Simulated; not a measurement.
# BaH2 (model cell, started as rutile): following an unstable mode, part 2 of 3

Which phase does BaH2 (model cell, started as rutile) fall into along its unstable mode, and how much energy does it gain?

DFT PBEsol, scalar-relativistic, plane waves, PAW.

So far. Step 2 (Response at finite wavevector): Symmetry leaves 2 wavevectors to solve. The lowest mode among them, the acoustic zeros apart, lies at Γ and is imaginary, 187.3i cm⁻¹, so the energy falls along it. Step 3 (The mode frozen in, largest atomic shift 0 Å): At this level the gap is 1.66 eV on the k-mesh of the self-consistent run, which can miss the band edges.

The structure was built from a prototype and need not be the compound's stable phase.

## 4. The mode frozen in, largest atomic shift 0.45 Å

The atoms are moved along the unstable eigenvector, the largest shift by 0.45 Å, with the cell fixed.

input.yaml reads:

```yaml
crystal:
  lattice:
    - [5.7680838201, 0.0, 0.0]
    - [0.0, 5.7680838201, 0.0]
    - [0.0, 0.0, 4.3488321063]
  atoms:
    - { symbol: Ba, position: [0.0021622059, -0.0021622059, 0.0] }
    - { symbol: Ba, position: [0.4986974491, 0.5013025509, 0.5] }
    - { symbol: H, position: [0.263486471, 0.3738170631, 0.0] }
    - { symbol: H, position: [0.6261829369, 0.736513529, 0.0] }
    - { symbol: H, position: [0.8152586036, 0.1847413964, 0.5] }
    - { symbol: H, position: [0.1779550696, 0.8220449304, 0.5] }
kpoints:
  mp_grid: { grid: [4, 4, 6] }
hamiltonian:
  xc: pbesol
scf:
  occupations: { method: gaussian, width: 0.02 }
output:
  forces: true
  stress: true
  eigenvalues: true
```

Launch:

```sh
$ dft run input.yaml --threads 8 --pin off --max-ram 14336MiB --backend cpu --events-out ev --progress --plain --runs-dir out
```

Numbers of over 12 decimals in the logs are rounded to 6 here.

The program printed:

```text
[...]
Crystal: 6 atoms, lattice volume = 144.689 Å³
Basis set: ecut = 420 eV, 2835 PW (Γ), exchange–correlation on 80×80×60 points (8 copies of the dense FFT grid, shifted against one another)
Bands: 18, of which v1, the nominal top of the filled ones, is band 12 counted from 1 (11 counted from 0)
Symmetry: 4 space group operations
[...]
k-points: 28 of 96 (time reversal used)
[...]
k-point 0: bands = [... 8 lower, 0.0795, 1.3188, 2.7543, 3.0779, 5.0691, 5.6257, 6.5440, 7.5810, ... 1 higher]
  k-point 1: bands = [... 8 lower, 0.4007, 1.5612, 2.5708, 2.7788, 5.1100, 5.8941, 6.8205, 7.1393, ... 1 higher]
  k-point 2: bands = [... 8 lower, 1.1505, 1.9508, 2.2069, 2.2848, 5.5010, 6.3487, 6.3792, 6.5440, ... 1 higher]
  k-point 27: bands = [... 8 lower, 1.8217, 1.8239, 2.1301, 2.2563, 5.4607, 5.5141, 7.0990, 7.1576, ... 1 higher]
[key lines of the parts left out:]
SCF converged after 6 iterations
Free energy (F): -11789.788609 eV
Fermi energy:    4.053584 eV
P = ⅓ Tr σ = -0.6821 GPa (-6.821 kbar)
```

Elapsed: 0.95 s, on 8 threads of Arm Neoverse V2, shared host; peak memory 0.43 GiB.

Numbers from this step:

```
pressure                         : -0.6821 GPa
gap on the k-mesh                : 1.951 eV
energy from the undistorted cell : -1.887 meV/atom
```

The energy, extrapolated to zero smearing, is -1.89 meV/atom against the undistorted cell.

The run ends at a pressure of -0.68 GPa, with forces up to 0.27 eV/Å.

## 5. Energy along the mode, all amplitudes (two of the runs are shown above)

An imaginary frequency means negative curvature, so the energy should fall and then rise again as anharmonic terms take over.

Numbers from this step:

```yaml
depth_at_the_lowest_point_sampled: 1.887 meV/atom
largest_atomic_shift_at_that_point: 0.45 Å
```

Table of energy from the parent by largest atomic shift:

```csv
largest atomic shift (Å),energy from the parent (meV/atom)
0.000,0
0.040,-0.04
0.080,-0.155
0.140,-0.452
0.220,-0.997
0.320,-1.67
0.450,-1.89
0.600,-0.093
```

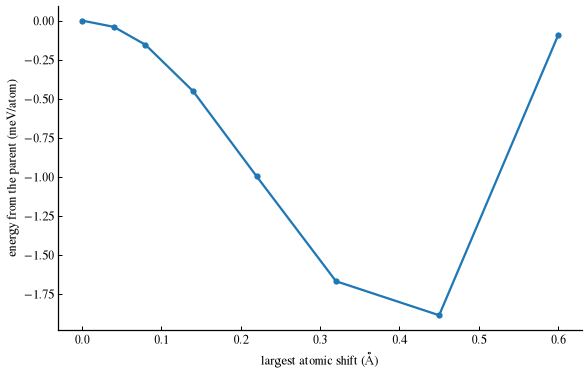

Energy from the parent, plotted against largest atomic shift.

Displacement at unit largest shift by atom:

```csv
atom,x (Å),y (Å),z (Å),size
Ba1,0.028,-0.028,0.000,0.040
Ba2,-0.017,0.017,0.000,0.024
H3,-0.707,0.707,0.000,1.000
H4,-0.707,0.707,0.000,1.000
H5,-0.043,0.043,0.000,0.061
H6,-0.043,0.043,0.000,0.061
```

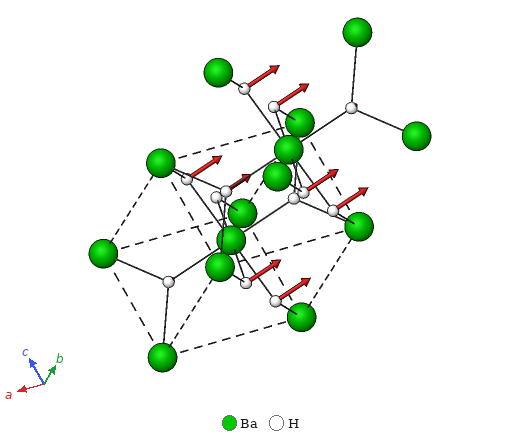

Displacement at unit largest shift as arrows, the longest 1.000 Å. 1×2×1 cells are drawn. Some periodic images of atoms are drawn too.

The lowest of the steps tried is at 0.45 Å, 1.89 meV/atom below the parent; the bottom of the well need not coincide with a step.

## 6. Relaxation from the frozen mode

Starting from the lowest point found, all atoms and the cell are let go, so that strain and other modes of the same symmetry can join in.

input.yaml: that of step 4 with these lines changed.

```diff
@@ -17,3 +17,3 @@
 scf:
-  occupations: { method: gaussian, width: 0.02 }
+  occupations: { method: fixed }
 output:
@@ -22 +22,6 @@
   eigenvalues: true
+relax:
+  adjacent_minimum: "off"
+  f_tol: 0.002
+  max_steps: 120
+  cell: { stress_tol: 0.03 }
```

The program printed:

```text
[...]
Crystal: 6 atoms, lattice volume = 144.689 Å³
Basis set: ecut = 420 eV, 2835 PW (Γ), exchange–correlation on 80×80×60 points (8 copies of the dense FFT grid, shifted against one another)
Bands: 18, of which v1, the nominal top of the filled ones, is band 12 counted from 1 (11 counted from 0)
Symmetry: 4 space group operations
[...]
k-points: 28 of 96 (time reversal used)
[...]
SCF iter   1: F=—  HF=-11789.794044 eV  |F-HF|=—  |Δ(HF+E_count)|=         —  Δρ=4.02e-3  dr2=2.27e-2  ethr=1.77e-3  ⟨swp⟩=5.0  Hψ=2445  notcnv=0  defer=103
[...]
SCF iter   6: F=-11789.788609 eV  HF=-11789.788609 eV  |F-HF|=3.85e-8  |Δ(HF+E_count)|=   8.49e-7  Δρ=3.28e-6  dr2=2.62e-8  ethr=4.17e-10  ⟨swp⟩=12.3  Hψ=4003  notcnv=0
SCF 1 converged in 6 iterations: F = -11789.788609 eV  dr2 = 2.62e-8
[...]
relax step   1: F+E_penalty+E_count = -11789.78860877 eV  Δ(F+E_penalty+E_count) = +0.000e0 eV  max|allowed force component| = 1.914e-1 eV/Å  Δτ_max = 0.0000 Å  P = -0.682 GPa  Ω = 144.689 Å³  (6 SCF iters, dr2 threshold 1.00e-7 eV, accepted)
Crystal: 6 atoms, lattice volume = 139.100 Å³
Basis set: ecut = 420 eV, 2743 PW (Γ), exchange–correlation on 80×80×60 points (8 copies of the dense FFT grid, shifted against one another)
[...]
iter 1 solved again at ethr=2.19e-4 eV; its pass at ethr=3.10e-3 eV (dr2=5.25e-2 eV) is discarded
[...]
SCF iter   6: F=-11789.775143 eV  HF=-11789.775143 eV  |F-HF|=5.08e-8  |Δ(HF+E_count)|=   1.23e-6  Δρ=3.95e-6  dr2=4.21e-8  ethr=2.50e-9  ⟨swp⟩=11.8  Hψ=4113  notcnv=0
SCF 2 converged in 6 iterations: F = -11789.775143 eV  dr2 = 4.21e-8
[...]
relax step   2: F+E_penalty+E_count = -11789.77514336 eV  Δ(F+E_penalty+E_count) = +1.347e-2 eV  max|allowed force component| = 4.290e-1 eV/Å  Δτ_max = 0.1811 Å  P = +0.270 GPa  Ω = 139.100 Å³  energy of the carried Pulay correction = +1.530e-3 eV  (6 SCF iters, dr2 threshold 6.00e-7 eV, rejected (line search))
Crystal: 6 atoms, lattice volume = 140.921 Å³
Basis set: ecut = 420 eV, 2755 PW (Γ), exchange–correlation on 80×80×60 points (8 copies of the dense FFT grid, shifted against one another)
[...]
SCF iter   8: F=-11789.824302 eV  HF=-11789.824302 eV  |F-HF|=1.09e-11  |Δ(HF+E_count)|=  4.57e-10  Δρ=9.36e-8  dr2=1.54e-11  ethr=1.00e-12  ⟨swp⟩=14.2  Hψ=4670  notcnv=0
SCF 3 converged in 8 iterations: F = -11789.824302 eV  dr2 = 1.54e-11
relax step   3: F+E_penalty+E_count = -11789.82430218 eV  Δ(F+E_penalty+E_count) = -3.569e-2 eV  max|allowed force component| = 4.512e-2 eV/Å  Δτ_max = 0.0884 Å  P = -0.310 GPa  Ω = 140.921 Å³  energy of the carried Pulay correction = +1.025e-3 eV  (8 SCF iters, accepted)
[... from here on, the SCF cycles and remarks between the steps are left out ...]
relax step   4: F+E_penalty+E_count = -11789.85400331 eV  Δ(F+E_penalty+E_count) = -2.970e-2 eV  max|allowed force component| = 3.900e-2 eV/Å  Δτ_max = 0.0967 Å  P = -0.388 GPa  Ω = 137.503 Å³  energy of the carried Pulay correction = +1.978e-3 eV  (5 SCF iters, dr2 threshold 6.00e-7 eV, accepted)
relax step   5: F+E_penalty+E_count = -11789.89389742 eV  Δ(F+E_penalty+E_count) = -3.989e-2 eV  max|allowed force component| = 2.020e-1 eV/Å  Δτ_max = 0.1425 Å  P = -0.002 GPa  Ω = 130.497 Å³  energy of the carried Pulay correction = +4.007e-3 eV  (6 SCF iters, dr2 threshold 6.00e-7 eV, accepted)
relax step   6: F+E_penalty+E_count = -11789.91431174 eV  Δ(F+E_penalty+E_count) = -2.041e-2 eV  max|allowed force component| = 2.915e-1 eV/Å  Δτ_max = 0.1682 Å  P = +0.648 GPa  Ω = 121.268 Å³  energy of the carried Pulay correction = +6.843e-3 eV  (6 SCF iters, dr2 threshold 6.00e-7 eV, accepted)
relax step   7: F+E_penalty+E_count = -11789.94717295 eV  Δ(F+E_penalty+E_count) = -3.286e-2 eV  max|allowed force component| = 3.834e-2 eV/Å  Δτ_max = 0.0718 Å  P = -0.091 GPa  Ω = 122.289 Å³  energy of the carried Pulay correction = +6.519e-3 eV  (6 SCF iters, dr2 threshold 6.00e-7 eV, accepted)
relax step   8: F+E_penalty+E_count = -11789.94813642 eV  Δ(F+E_penalty+E_count) = -9.635e-4 eV  max|allowed force component| = 1.645e-2 eV/Å  Δτ_max = 0.0232 Å  P = -0.019 GPa  Ω = 122.662 Å³  energy of the carried Pulay correction = +6.402e-3 eV  (5 SCF iters, dr2 threshold 2.25e-7 eV, accepted)
relax step   9: F+E_penalty+E_count = -11789.94838268 eV  Δ(F+E_penalty+E_count) = -2.463e-4 eV  max|allowed force component| = 3.990e-3 eV/Å  Δτ_max = 0.0091 Å  P = -0.009 GPa  Ω = 122.425 Å³  energy of the carried Pulay correction = +6.477e-3 eV  (5 SCF iters, dr2 threshold 1.69e-8 eV, accepted)
relax step  10: F+E_penalty+E_count = -11789.94840606 eV  Δ(F+E_penalty+E_count) = -2.337e-5 eV  max|allowed force component| = 7.932e-4 eV/Å  Δτ_max = 0.0013 Å  P = -0.000 GPa  Ω = 122.376 Å³  energy of the carried Pulay correction = +6.492e-3 eV  (5 SCF iters, dr2 threshold 9.95e-10 eV, accepted)
relax step  11: F+E_penalty+E_count = -11789.94530164 eV  Δ(F+E_penalty+E_count) = +3.104e-3 eV  max|allowed force component| = 9.948e-4 eV/Å  Δτ_max = 0.0000 Å  P = -0.025 GPa  Ω = 122.376 Å³  stress off target by 4.32e-2 GPa  SCF on the basis re-selected at this cell (its energy is not comparable with the rows above)  (5 SCF iters)
relax step  12: F+E_penalty+E_count = -11789.94542843 eV  Δ(F+E_penalty+E_count) = -1.268e-4 eV  max|allowed force component| = 2.642e-4 eV/Å  Δτ_max = 0.0022 Å  P = -0.002 GPa  Ω = 122.126 Å³  energy of the carried Pulay correction = +8.134e-5 eV  (5 SCF iters, dr2 threshold 4.67e-9 eV, accepted)
[...]
SCF iter   1: F=—  HF=-11789.945352 eV  |F-HF|=—  |Δ(HF+E_count)|=         —  Δρ=4.68e-6  dr2=3.72e-9  ethr=5.78e-7  ⟨swp⟩=3.5  Hψ=3722  notcnv=0  defer=109
eigensolver tolerance schedule: the retry pair's looser diagonalisation over-reported the residual by 37318.64 of it (diagonalisation noise at an unbounded share of the residual, at the tolerance the schedule requests for it); recorded, not acted on — ethr = c·dr2/N_el stays at c = 1.0e-1
[...]
SCF iter   2: F=—  HF=-11789.945357 eV  |F-HF|=—  |Δ(HF+E_count)|=   4.84e-6  Δρ=2.45e-6  dr2=1.21e-9  ethr=1.55e-11  ⟨swp⟩=3.3  Hψ=1075  notcnv=0  defer=96
[...]
SCF iter   5: F=-11789.945357 eV  HF=-11789.945357 eV  |F-HF|=0.00e0  |Δ(HF+E_count)|=  4.73e-11  Δρ=2.77e-8  dr2=6.95e-13  ethr=1.00e-12  ⟨swp⟩=13.2  Hψ=4108  notcnv=0
SCF 13 converged in 5 iterations: F = -11789.945357 eV  dr2 = 6.95e-13
relax step  13: F+E_penalty+E_count = -11789.94535695 eV  Δ(F+E_penalty+E_count) = +7.148e-5 eV  max|allowed force component| = 2.858e-4 eV/Å  Δτ_max = 0.0000 Å  P = -0.003 GPa  Ω = 122.126 Å³  stress off target by 7.88e-3 GPa  SCF on the basis re-selected at this cell (its energy is not comparable with the rows above)  (5 SCF iters)
[...]
SCF converged after 5 iterations
Free energy (F): -11789.945357 eV
[...]
Internal energy: -11789.945357 eV  (E = F + TS)
E sigma→0 (E₀):  -11789.945357 eV
Fermi energy:    4.802054 eV
[...]
--- Forces (eV/Å), atoms counted from 1 ---
  atom   1  Ba     0.00006774    -0.00006774     0.00000000
  atom   2  Ba     0.00028578    -0.00028578     0.00000000
  atom   3  H     -0.00021658     0.00017594     0.00000000
  atom   4  H     -0.00017594     0.00021658    -0.00000000
  atom   5  H     -0.00007826     0.00007826     0.00000000
  atom   6  H      0.00011723    -0.00011723    -0.00000000
  max |Σ_I F_I| component: 2.67e-8 eV/Å
--- Stress (GPa, compression-positive) ---
       -0.005843      -0.002035       0.000000
       -0.002035      -0.005843      -0.000000
        0.000000      -0.000000       0.003476
  P = ⅓ Tr σ = -0.0027 GPa (-0.027 kbar)
--- Band table (eV; the first three rows and the last of 28) ---
  k-point 0: bands = [... 8 lower, 0.9311, 2.3010, 3.3403, 4.8021, 7.3643, 7.4734, 8.3849, 8.5928, ... 2 higher]
  k-point 1: bands = [... 8 lower, 1.2456, 2.5410, 3.3176, 4.5474, 7.1279, 7.5006, 8.0603, 8.3485, ... 2 higher]
  k-point 2: bands = [... 8 lower, 1.9702, 2.9326, 3.2550, 4.1090, 6.9206, 7.5137, 7.9661, 7.9936, ... 2 higher]
  k-point 27: bands = [... 8 lower, 3.0841, 3.4271, 3.4936, 3.5708, 6.8085, 6.8712, 8.8921, 9.1601, ... 2 higher]
--- Relaxed structure (11 steps of the walk, 10 accepted, 2 SCFs on fresh bases) ---
  F+E_penalty+E_count = -11789.94535695 eV   max|allowed force component| = 2.858e-4 eV/Å   (the final SCF, on the basis selected at the relaxed cell)
  cell:  # Å, volume = 122.1261 Å³
    - [5.198548, -0.148603, 0.0]
    - [-0.148603, 5.198548, 0.0]
    - [0.0, 0.0, 4.522718]
  atoms:
    - { symbol: Ba, position: [0.049761, -0.049761, 0.0] }
    - { symbol: Ba, position: [0.505910, 0.494090, 0.5] }
    - { symbol: H, position: [0.224113, 0.427901, 0.0] }
    - { symbol: H, position: [0.572099, 0.775887, 0.0] }
    - { symbol: H, position: [0.848468, 0.151532, 0.5] }
    - { symbol: H, position: [0.183392, 0.816608, 0.5] }
```

The job ended after 13 s (8 threads; peak memory 0.5 GiB).

Step by step:

```
step  energy less that of the first step (eV)  largest force component (eV/Å)  pressure (GPa)  volume (Å³)
   1                                   0.0000                          0.1914           -0.68       144.69
   2                                   0.0135                          0.4290            0.27       139.10
   3                                  -0.0357                          0.0451           -0.31       140.92
   4                                  -0.0654                          0.0390           -0.39       137.50
   5                                  -0.1053                          0.2020            0.00       130.50
   6                                  -0.1257                          0.2915            0.65       121.27
   7                                  -0.1586                          0.0383           -0.09       122.29
   8                                  -0.1595                          0.0164           -0.02       122.66
   9                                  -0.1598                          0.0040           -0.01       122.42
  10                                  -0.1598                          0.0008            0.00       122.38
 11*                                  -0.1567                          0.0010           -0.02       122.38
  12                                  -0.1568                          0.0003            0.00       122.13
 13*                                  -0.1567                          0.0003            0.00       122.13
```

Relaxation steps marked * repeat the geometry before them on a plane-wave basis chosen anew for their cell, so energy and pressure can jump there. Relaxation step 2 was tried and not accepted.

The run keeps the 4 symmetry operations that it works with, so distortions that break them were not tested.

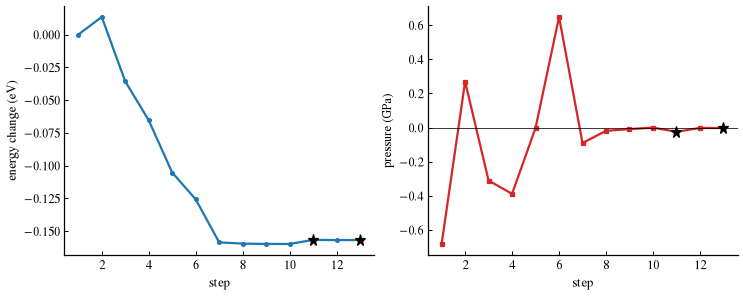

Energy and pressure along the relaxation. Stars mark steps on a basis chosen anew.

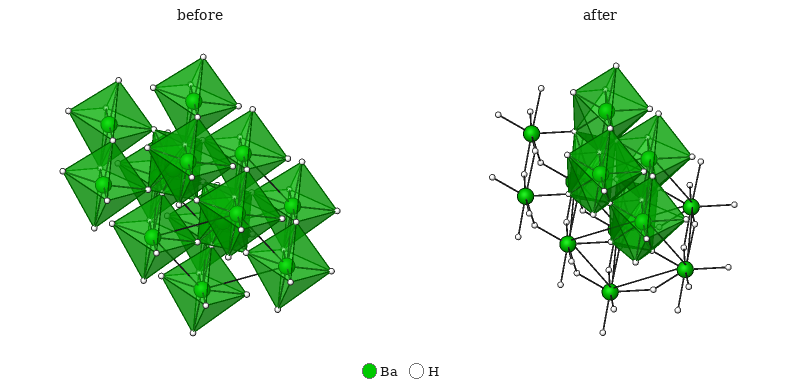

The structure before and after the relaxation, drawn at the same scale.

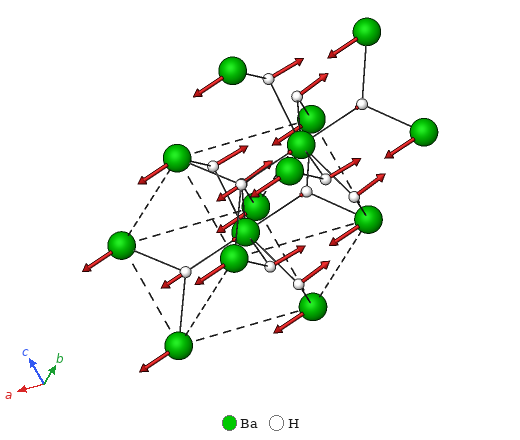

Displacements in the relaxation, exaggerated, measured against the changing cell; the longest in the cell stands for 0.36 Å. 1×2×1 cells are drawn. Some periodic images of atoms are drawn too.

```csv
cell as run,before,after,change
a (Å),5.768,5.201,-9.8 %
b (Å),5.768,5.201,-9.8 %
c (Å),4.349,4.523,+4.0 %
γ (°),90.00,93.27,+3.6 %
volume (Å³/atom),24.11,20.35,-15.6 %
```

The atoms that moved most (Å, as changes of fractional coordinates times the final cell):

```csv
atom,dx,dy,dz,length
Ba1,0.255,-0.255,0.000,0.360
H4,-0.287,0.213,0.000,0.357
H3,-0.213,0.287,0.000,0.357
H5,0.178,-0.178,0.000,0.251
Ba2,0.039,-0.039,0.000,0.055
H6,0.029,-0.029,0.000,0.041
```

The relaxed structure:

```xyz
6
Lattice="5.1985 -0.1486 0.0000 -0.1486 5.1985 0.0000 0.0000 0.0000 4.5227" Properties=species:S:1:pos:R:3 pbc="T T T"
Ba    0.2661   -0.2661    0.0000
Ba    2.5566    2.4934    2.2614
H     1.1015    2.1912    0.0000
H     2.8588    3.9485    0.0000
H     4.3883    0.6617    2.2614
H     0.8320    4.2179    2.2614
```

Numbers from this step:

- pressure: -0.002737 GPa
- gap on the k-mesh: 1.344 eV
- volume per atom: 20.35 Å³

The distorted start has space group Amm2; the relaxation ends in Amm2.

(Part 2 of 3 ends here.)

[Logs are printed without paths, hosts, clocks, repeated set-up lines and the standing remarks that a program may print on its own settings, such as how far it seeks lower states.]

[Hosts, paths, dates, database ids (printed as entryN), source tags and the programs' standing remarks are cut or masked in the printed files.]
